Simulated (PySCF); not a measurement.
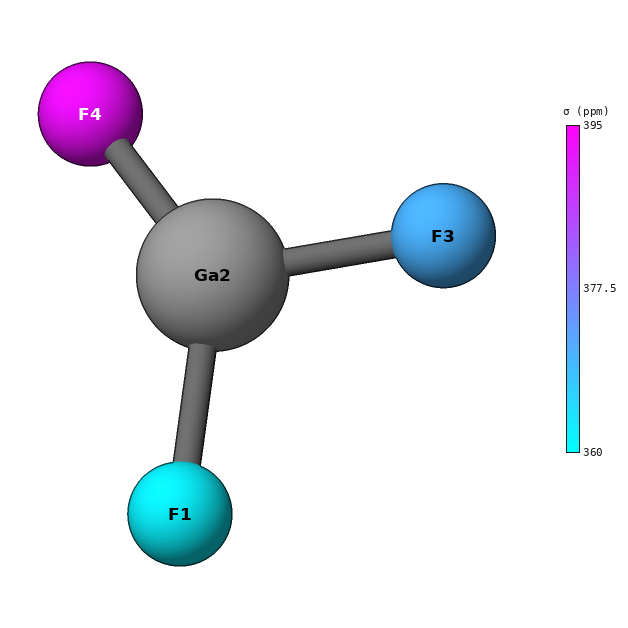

Atoms are coloured by their isotropic NMR shieldings (F only, the others grey). Geometry: a frame of a GFN2-xTB molecular-dynamics simulation, not a minimum. Method: GIAO PBE0/pcSseg-1 NMR shielding, non-relativistic, gas phase (PySCF 2.14.0).

Give the isotropic NMR shieldings of the F atoms atom by atom.

```
atom  σ (ppm)
  F1    361.7
  F3    370.4
  F4    392.9
```

Timing: the PBE0/pcSseg-1 NMR shielding run behind this (4 atoms in its input) needed 8.5 s of wall time on one thread (processor not recorded).
